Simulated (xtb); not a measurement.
## Geometry relaxation of CH$_{5}$BrGeS (part 1 of 3)

The run: geometry relaxation of CH$_{5}$BrGeS, SMILES C[S][GeH2][Br]. Method and program: GFN2-xTB (xtb 6.7.1).

The geometry comes from this level: GFN2-xTB.

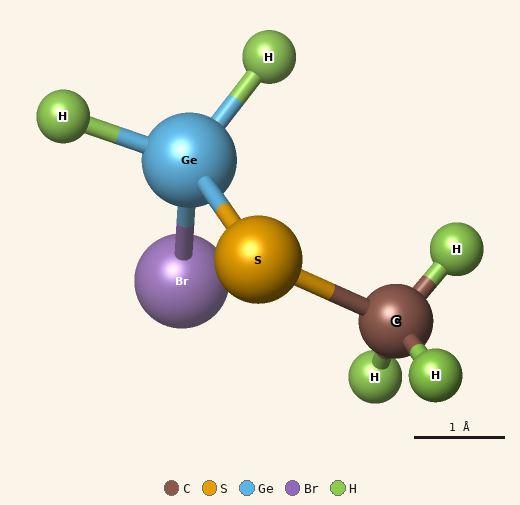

**Figure 1.** The input geometry (ball-and-stick view, seen at a tilt). Sticks mark near contacts.

**Key numbers**

- outcome: converged
- electrons treated: 26
- total energy: −14.015504 hartree
- dispersion energy: −0.006833 hartree
- basis functions: 39
- HOMO: −10.71 eV
- LUMO: −6.42 eV
- zero-point energy: 0.052741 hartree
- dipole moment: 3.75 D
- wavenumbers, lowest and highest: 47 and 3061 cm⁻¹
- hardware: 1 thread of Intel Xeon @ 2.90GHz (Ice Lake), 360 GiB of memory available, shared host
- wall time: 0.96 s
- peak memory: 0.069 GiB

**Input (input.xyz)**
```
9

C     -0.04694     1.26796    -0.95097
S      1.35472     0.26651    -0.33566
Ge     0.27268    -1.13029     0.99507
Br    -1.47037    -2.12958    -0.11326
H     -0.77009     0.63288    -1.45773
H     -0.51354     1.80546    -0.12965
H      0.38097     1.97233    -1.65577
H      1.19090    -2.23504     1.46760
H     -0.39833    -0.45023     2.18038
```

**File detailed.inp**
```
$chrg 0
$spin 0
$end
```

Launch command:
```bash
xtb --gfn 2 --ohess vtight --input detailed.inp --parallel 1 -- input.xyz | tee input.out
```

**Output**
```
* xtb version 6.7.1
   ID    Z sym.   atoms
    1    6 C      1
    2   16 S      2
    3   32 Ge     3
    4   35 Br     4
    5    1 H      5-9

           -------------------------------------------------
          |                Calculation Setup                |
           -------------------------------------------------

          program call               : xtb --gfn 2 --ohess vtight --input detailed.inp --parallel 1 -- input.xyz
          coordinate file            : input.xyz
          omp threads                :                     1

           -------------------------------------------------
          |                 G F N 2 - x T B                 |
           -------------------------------------------------

      * Hamiltonian:
        H0-scaling (s, p, d)           1.850000    2.230000    2.230000
        zeta-weighting                 0.500000
      * Dispersion:
        s8                             2.700000
        a1                             0.520000
        a2                             5.000000
        s9                             5.000000
      * Repulsion:
        kExp                           1.500000    1.000000
        rExp                           1.000000
      * Coulomb:
        alpha                          2.000000
        third order                    shell-resolved
        anisotropic                    true
        a3                             3.000000
        a5                             4.000000
        cn-shift                       1.200000
        cn-exp                         4.000000
        max-rad                        5.000000

          ...................................................
          :                      SETUP                      :
          :.................................................:
          :  # basis functions                  39          :
          :  # atomic orbitals                  36          :
          :  # shells                           16          :
          :  # electrons                        26          :
          :  max. iterations                   250          :
          :  Hamiltonian                  GFN2-xTB          :
          :  restarted?                      false          :
          :  GBSA solvation                  false          :
          :  PC potential                    false          :
          :  electronic temp.          300.0000000     K    :
          :  accuracy                    1.0000000          :
          :  -> integral cutoff          0.2500000E+02      :
          :  -> integral neglect         0.1000000E-07      :
          :  -> SCF convergence          0.1000000E-05 Eh   :
          :  -> wf. convergence          0.1000000E-03 e    :
          :  Broyden damping             0.4000000          :
          :  net charge                          0          :
          :  unpaired electrons                  0          :
          ...................................................

 iter      E             dE          RMSdq      gap      omega  full diag
   1    -13.9380226 -0.139380E+02  0.642E+00    4.55       0.0  T
   2    -13.8242873  0.113735E+00  0.899E+00    4.77       1.0  T
   3    -14.0819614 -0.257674E+00  0.361E+00    4.54       1.0  T
   4    -14.0915015 -0.954011E-02  0.102E+00    4.33       1.0  T
   5    -14.0920735 -0.571980E-03  0.943E-01    4.28       1.0  T
   6    -14.0922791 -0.205576E-03  0.736E-01    4.29       1.0  T
   7    -14.0933993 -0.112027E-02  0.391E-01    4.30       1.0  T
   8    -14.0935985 -0.199202E-03  0.210E-01    4.29       1.0  T
   9    -14.0936585 -0.599455E-04  0.631E-02    4.29       1.0  T
  10    -14.0936500  0.851284E-05  0.677E-02    4.29       1.0  T
  11    -14.0936614 -0.113926E-04  0.117E-02    4.29       2.9  T
  12    -14.0936615 -0.163386E-06  0.385E-03    4.29       8.7  T
  13    -14.0936615 -0.512468E-08  0.277E-03    4.29      12.0  T
  14    -14.0936615 -0.814870E-08  0.143E-03    4.29      23.3  T
  15    -14.0936615 -0.351753E-08  0.171E-04    4.29     195.0  T
  16    -14.0936615 -0.557403E-10  0.513E-05    4.29     650.2  T

   *** convergence criteria satisfied after 16 iterations ***

         #    Occupation            Energy/Eh            Energy/eV
      -------------------------------------------------------------
         1        2.0000           -0.8464507             -23.0331
       ...           ...                  ...                  ...
         7        2.0000           -0.4978467             -13.5471
         8        2.0000           -0.4781796             -13.0119
         9        2.0000           -0.4713661             -12.8265
        10        2.0000           -0.4527845             -12.3209
        11        2.0000           -0.4335794             -11.7983
        12        2.0000           -0.4292196             -11.6797
        13        2.0000           -0.3935538             -10.7091 (HOMO)
        14                         -0.2358610              -6.4181 (LUMO)
        15                         -0.1941872              -5.2841
        16                         -0.1694134              -4.6100
        17                         -0.1274566              -3.4683
        18                         -0.1121103              -3.0507
       ...                                ...                  ...
        36                          1.4990910              40.7923
      -------------------------------------------------------------
                  HL-Gap            0.1576928 Eh            4.2910 eV
             Fermi-level           -0.3147074 Eh           -8.5636 eV

 SCC (total)                   0 d,  0 h,  0 min,  0.019 sec
 SCC setup                      ...        0 min,  0.000 sec (  0.739%)
 Dispersion                     ...        0 min,  0.000 sec (  0.378%)
 classical contributions        ...        0 min,  0.000 sec (  0.141%)
 integral evaluation            ...        0 min,  0.002 sec ( 13.224%)
 iterations                     ...        0 min,  0.011 sec ( 58.840%)
 molecular gradient             ...        0 min,  0.005 sec ( 25.373%)
 printout                       ...        0 min,  0.000 sec (  1.184%)

         :::::::::::::::::::::::::::::::::::::::::::::::::::::
         ::                     SUMMARY                     ::
         :::::::::::::::::::::::::::::::::::::::::::::::::::::
         :: total energy             -14.015501271762 Eh    ::
         :: gradient norm              0.000495025380 Eh/a0 ::
         :: HOMO-LUMO gap              4.291038733650 eV    ::
         ::.................................................::
         :: SCC energy               -14.093655159314 Eh    ::
         :: -> isotropic ES           -0.000159380834 Eh    ::
         :: -> anisotropic ES         -0.000111049233 Eh    ::
         :: -> anisotropic XC         -0.005326625749 Eh    ::
         :: -> dispersion             -0.006829659981 Eh    ::
         :: repulsion energy           0.078153887551 Eh    ::
         :: add. restraining           0.000000000000 Eh    ::
         :: total charge               0.000000000000 e     ::
         :::::::::::::::::::::::::::::::::::::::::::::::::::::

      -----------------------------------------------------------
     |                   =====================                   |
     |                        A N C O P T                        |
     |                   =====================                   |
     |               Approximate Normal Coordinate               |
     |                Rational Function Optimizer                |
      -----------------------------------------------------------
      -----------------------------------------------------------
     |                   =====================                   |
     |                        A N C O P T                        |
     |                   =====================                   |
     |               Approximate Normal Coordinate               |
     |                Rational Function Optimizer                |
      -----------------------------------------------------------

          ...................................................
          :                      SETUP                      :
          :.................................................:
          :   optimization level         verytight          :
          :   max. optcycles                   200          :
          :   ANC micro-cycles                  20          :
          :   degrees of freedom                21          :
          :.................................................:
          :   RF solver                   davidson          :
          :   write xtbopt.log                true          :
          :   linear?                        false          :
          :   energy convergence         0.1000000E-06 Eh   :
          :   grad. convergence          0.2000000E-03 Eh/α :
          :   maxmium RF displ.          1.0000000          :
          :   Hlow (freq-cutoff)         0.1000000E-01      :
          :   Hmax (freq-cutoff)         5.0000000          :
          :   S6 in model hess.         20.0000000          :
          ...................................................

generating ANC from exact Hessian ...
Using Lindh-Hessian (1995)
 Shifting diagonal of input Hessian by    9.2934274879498142E-003
 Lowest  eigenvalues of input Hessian
    0.000000    0.000000    0.000000    0.000000    0.000000    0.000000
    0.010000    0.010807    0.011059    0.011638    0.012152    0.013065
    0.014492    0.022149    0.054740    0.069255    0.099849    0.128246
 Highest eigenvalues
    0.361589    0.412922    0.471366    0.991861    1.111421    1.115172

........................................................................
.............................. CYCLE    1 ..............................
........................................................................

 iter      E             dE          RMSdq      gap      omega  full diag
   1    -14.0936615 -0.140937E+02  0.200E-05    4.29       0.0  T
   2    -14.0936615  0.108358E-12  0.163E-05    4.29    2039.1  T
   3    -14.0936615  0.586198E-13  0.141E-05    4.29    2360.0  T
     SCC iter.                  ...        0 min,  0.003 sec
     gradient                   ...        0 min,  0.005 sec
 * total energy  :   -14.0155013 Eh     change       -0.5222489E-12 Eh
   gradient norm :     0.0004947 Eh/α   predicted     0.0000000E+00 (-100.00%)
   displ. norm   :     0.0105279 α      lambda       -0.1157119E-05
   maximum displ.:     0.0055356 α      in ANC's #2, #4, #5, ...

........................................................................
.............................. CYCLE    2 ..............................
........................................................................

 iter      E             dE          RMSdq      gap      omega  full diag
   1    -14.0936521 -0.140937E+02  0.181E-02    4.29       0.0  T
   2    -14.0936522 -0.715194E-07  0.115E-02    4.29       2.9  T
   3    -14.0936522 -0.516515E-08  0.572E-03    4.29       5.8  T
   4    -14.0936522  0.121543E-07  0.201E-03    4.29      16.6  T
   5    -14.0936522 -0.126907E-07  0.936E-04    4.29      35.6  T
   6    -14.0936522 -0.170921E-08  0.543E-04    4.29      61.3  T
     SCC iter.                  ...        0 min,  0.005 sec
     gradient                   ...        0 min,  0.005 sec
 * total energy  :   -14.0155020 Eh     change       -0.6813466E-06 Eh
   gradient norm :     0.0002315 Eh/α   predicted    -0.5791329E-06 ( -15.00%)
   displ. norm   :     0.0116483 α      lambda       -0.7142764E-06
   maximum displ.:     0.0084530 α      in ANC's #2, #4, #3, ...

........................................................................
.............................. CYCLE    3 ..............................
........................................................................

 iter      E             dE          RMSdq      gap      omega  full diag
   1    -14.0936841 -0.140937E+02  0.212E-02    4.29       0.0  T
   2    -14.0936842 -0.606175E-07  0.105E-02    4.29       3.2  T
   3    -14.0936842  0.306570E-07  0.473E-03    4.29       7.0  T
   4    -14.0936841  0.690416E-07  0.561E-03    4.29       5.9  T
   5    -14.0936842 -0.109137E-06  0.941E-04    4.29      35.4  T
   6    -14.0936842 -0.189125E-08  0.358E-04    4.29      93.1  T
     SCC iter.                  ...        0 min,  0.005 sec
     gradient                   ...        0 min,  0.005 sec
 * total energy  :   -14.0155025 Eh     change       -0.5327054E-06 Eh
   gradient norm :     0.0003277 Eh/α   predicted    -0.3579682E-06 ( -32.80%)
   displ. norm   :     0.0160667 α      lambda       -0.7675608E-06
   maximum displ.:     0.0103589 α      in ANC's #4, #2, #3, ...

........................................................................
.............................. CYCLE    4 ..............................
........................................................................
```
